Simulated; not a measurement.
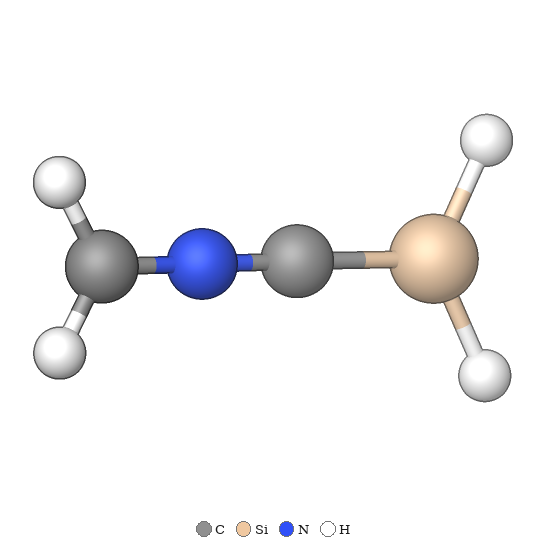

Charge +1, singlet. The geometry was computed by an optimisation with PBE-D4/def2-SVP. No frequency run is at hand to confirm it as a minimum. Method: RKS PBE-D4/def2-SVP.

**Estimate the dispersion correction.**

−11.8 kJ/mol.

Cost: the run behind this (8 atoms in its input) needed 9.5 s on 2 threads of AMD EPYC 7R43. The host was shared with other jobs. The program was a development build.
